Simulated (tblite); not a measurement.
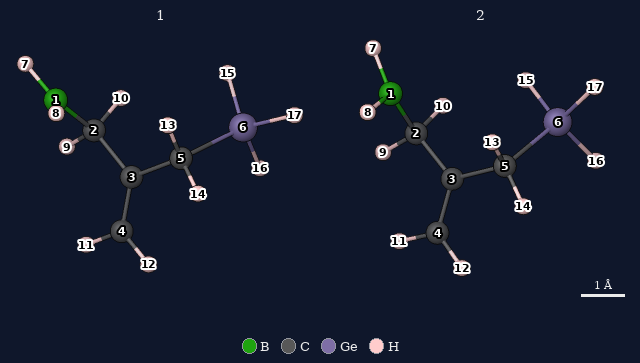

Two geometries of C₄H₁₁BGe, drawn at one scale. One is the start of a relaxation, the other its converged end. A ball-and-stick model, seen face on.

Computed with tblite, GFN2-xTB geometry optimisation, gas phase. 

> Which geometry has the lower energy?

Structure 1 is the relaxed one. The atom that moves furthest after the best rigid fit is H17 (0.83 Å). Largest moves by element: H 0.83 Å, B 0.38 Å, C 0.20 Å, Ge 0.18 Å. Near-neighbour distances that change, for instance: Ge6–H16 1.547 → 1.495 Å, Ge6–H15 1.550 → 1.499 Å, C5–Ge6 1.953 → 1.979 Å, B1–H7 1.195 → 1.170 Å. Among the angles between lasting bonds that change: C2–C3–C5 121.7° → 115.3°, H7–B1–H8 113.7° → 119.7°, C2–C3–C4 118.3° → 122.6°. Among other motions, groups turn about C5–Ge6 by about 30°. After 101 geometry steps the energy has fallen by 10.5 kcal/mol. Cost: 1 s on 1 thread of Arm Neoverse N1 (shared host).
